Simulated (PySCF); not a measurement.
C7H5F2 (charge +1): excited-state calculation

The run: excited-state calculation of C7H5F2, charge +1. Method and program: TDA HSE06/3-21G, vertical, gas phase, core orbitals frozen in the response (PySCF 2.14.0).

The geometry comes from this level: GFN2-xTB. It belongs to a series of runs on one base structure; here: HSE06/3-21G; 6 states, TDA.

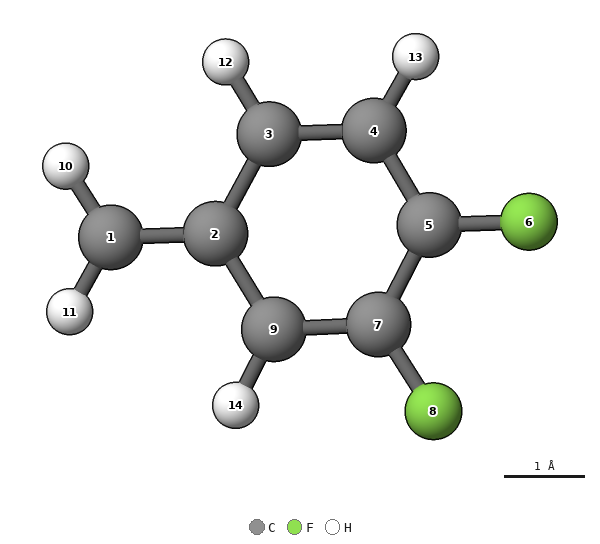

Fig. 1: The structure (ball-and-stick view, seen at a tilt; atoms are numbered from 1 in the order of the input). Bond lengths as drawn: C–C 1.37 to 1.44 Å, C–F 1.30 to 1.32 Å and C–H 1.08 Å.

The input
```
{"job": {"kind": "uv", "xc": "HSE06", "basis": "3-21G", "nstates": 6, "ntriplets": 2, "tda": true}, "charge": 1, "multiplicity": 1}
C      2.306384     0.087531     0.049264
C      0.942386     0.028908     0.018791
C      0.253547    -1.220234     0.209257
C     -1.111402    -1.278691     0.181027
C     -1.851877    -0.105945    -0.036497
F     -3.150625    -0.159150    -0.065308
C     -1.201042     1.142492    -0.226594
F     -1.933589     2.218543    -0.425237
C      0.164412     1.215096    -0.201440
H      2.907130    -0.795528     0.216209
H      2.834398     1.020377    -0.092104
H      0.834574    -2.115957     0.375538
H     -1.647151    -2.206646     0.322532
H      0.652175     2.168732    -0.347604
```

The first line tells a small driver script what to run in PySCF; the rest is the geometry in Å.

Run on 1 CPU thread, shared host.

Command:
```bash
OMP_NUM_THREADS=1 python <driver script> task.json out
```

Output
```
coarse grid: 12880 points
cycle   1  E = -465.9332992678  dE =  1.761e+00  |g| = 6.179e-01  |ddm| = 4.380e+00
cycle   2  E = -465.7678868857  dE =  1.654e-01  |g| = 1.142e+00  |ddm| = 2.227e+00
cycle   3  E = -466.0174033759  dE = -2.495e-01  |g| = 1.024e-01  |ddm| = 1.407e+00
cycle   4  E = -466.0176650031  dE = -2.616e-04  |g| = 9.773e-02  |ddm| = 2.373e-01
cycle   5  E = -466.0208593625  dE = -3.194e-03  |g| = 2.271e-02  |ddm| = 1.289e-01
cycle   6  E = -466.0209803207  dE = -1.210e-04  |g| = 5.076e-03  |ddm| = 3.275e-02
cycle   7  E = -466.0209869013  dE = -6.581e-06  |g| = 1.692e-03  |ddm| = 7.751e-03
final grid: 128528 points
cycle   8  E = -466.0856201302  dE = -3.457e-05  |g| = 9.288e-03  |ddm| = 2.849e-02
cycle   9  E = -466.0855863106  dE =  3.382e-05  |g| = 1.617e-02  |ddm| = 2.995e-02
cycle  10  E = -466.0856360166  dE = -4.971e-05  |g| = 1.547e-03  |ddm| = 2.099e-02
cycle  11  E = -466.0856366161  dE = -5.995e-07  |g| = 6.639e-04  |ddm| = 2.544e-03
cycle  12  E = -466.0856367401  dE = -1.240e-07  |g| = 1.830e-04  |ddm| = 9.307e-04
cycle  13  E = -466.0856367502  dE = -1.006e-08  |g| = 7.879e-05  |ddm| = 2.987e-04
cycle  14  E = -466.0856367519  dE = -1.771e-09  |g| = 1.548e-05  |ddm| = 9.349e-05
cycle  15  E = -466.0856367520  dE = -5.844e-11  |g| = 6.475e-06  |ddm| = 2.457e-05
```

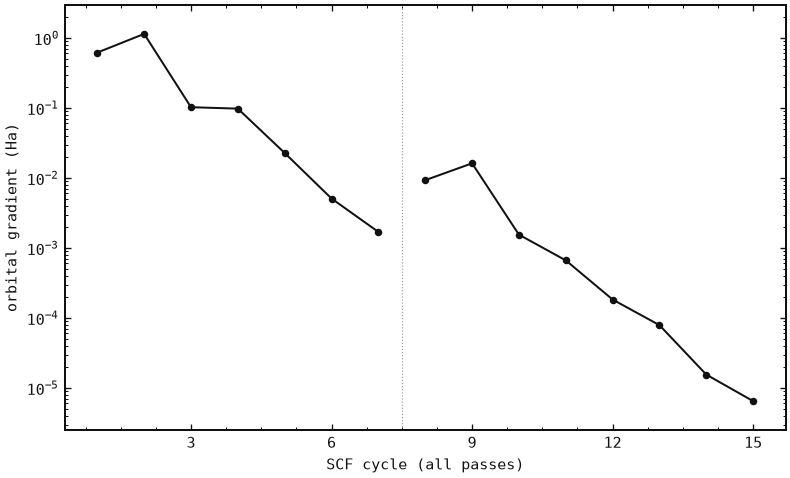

Fig. 2: Convergence of the self-consistent field: orbital gradient against the SCF cycle. The dotted line marks the change from a coarse to the final integration grid. The first 7 cycles use a coarse grid, the final grid takes over at cycle 8, and the field converges after 15 cycles in all.

```
converged SCF energy = -466.0856367520

Static polarisability (au): isotropic 67.671, principal 18.563 68.574 115.877

Singlet excitations
state   eV       nm        f      main configurations
  1   3.2875    377.1   0.04989   H->L 0.85, H-1->L 0.11
  2   4.9412    250.9   0.00011   H-2->L 0.97
  3   5.0311    246.4   0.44436   H-1->L 0.70, H->L+1 0.10
  4   5.5946    221.6   0.00006   H-3->L 0.93
  5   6.1791    200.7   0.00007   H-5->L 0.95
  6   6.5187    190.2   0.28624   H-4->L 0.49, H->L+2 0.16, H->L+1 0.13

Triplet excitations (Tamm-Dancoff, eV): 1.9140 2.5227
```

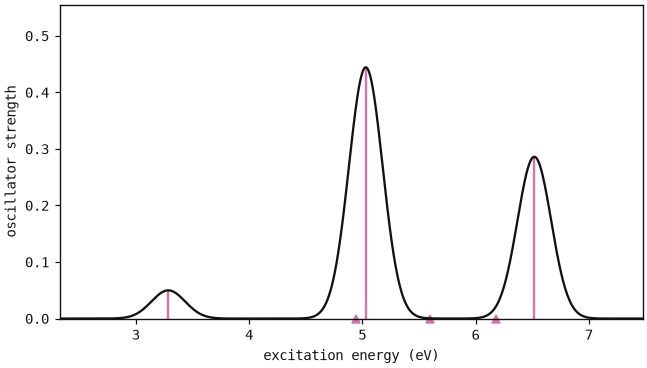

Fig. 3: Computed excitations as sticks (degenerate states added up, dark ones marked on the axis), with a Gaussian envelope of 0.35 eV full width at half maximum, scaled to the tallest. Of the 6 states the lowest lies at 3.29 eV (f = 0.050); the strongest line is at 5.03 eV, or 246 nm (f = 0.444).

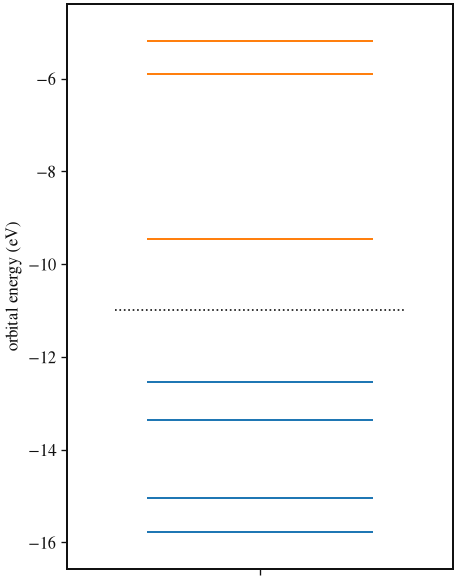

Fig. 4: Orbital energies near the frontier; the dotted line parts filled from empty levels, and levels within 0.02 eV of each other stand side by side. Highest filled −12.54 eV, lowest empty −9.45 eV, 3.09 eV apart.

Summary

| quantity | value |
| --- | --- |
| outcome | converged |
| total energy | −466.085637 hartree |
| HOMO | −12.54 eV |
| LUMO | −9.45 eV |
| mean polarisability | 67.67 a.u. |
| lowest singlet excitation | 3.29 eV |
| wall time | 12 s |
| peak memory | 0.57 GiB |

Settings chosen away from the usual ones: HSE06/3-21G; 6 states, TDA.

Hardware: one thread of Arm Neoverse V2. The machine was shared with other jobs.
